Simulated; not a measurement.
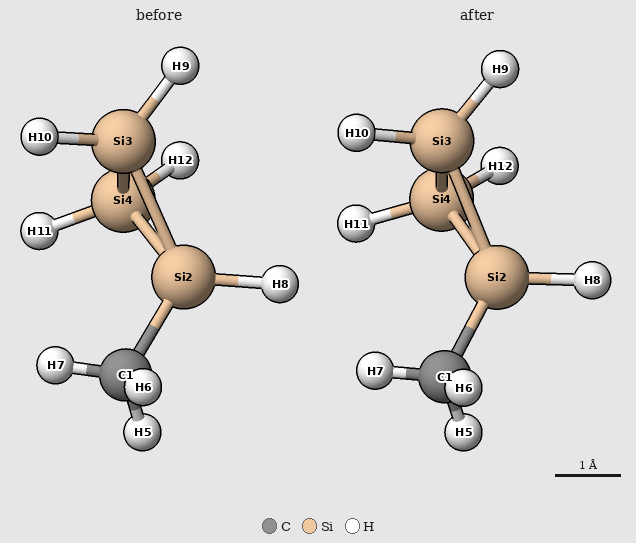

The structure of CH8Si3 before (left) and after (right) a relaxation, at one scale.

Style: ball-and-stick. Shown from a free direction.

The start comes from PBE-D4/def2-SVP.

These are results of RKS PBE0-D4/def2-TZVP, not measurements. Settings: force threshold 0.005 eV/Å; at most 150 steps.

**Describe what moved and what it gained.**

Over 6 accepted moves (7 points after the start) the energy falls by 0.040 eV. The largest force component goes from 0.47 to 0.0029 eV/Å. The line search rejected the trial step at point 5 of the run, counted from 0. The largest moves after the best rigid fit, 0.12 Å, are those of H10 and H11. Largest moves by element: H 0.12 Å, Si 0.07 Å, C 0.03 Å. Near-neighbour distances that change, for instance: C1–Si2 1.894 → 1.874 Å, Si2–Si3 2.348 → 2.328 Å, Si3–Si4 2.354 → 2.336 Å, Si2–H8 1.506 → 1.487 Å. Bond angles that change, for instance: C1–Si2–Si3 118.7° → 122.8°, Si3–Si2–H8 117.4° → 113.3°, Si3–Si4–H12 118.3° → 121.0°.

Run time: the PBE0-D4/def2-TZVP relaxation behind this (12 atoms in its input) took 24 s of wall time on 4 threads of Arm Neoverse V2. Launch command: `dft run in.yaml --threads 4 --pin off --events-out ev --progress --plain --max-ram 10444MiB`. The host was shared, and the program was a development build.
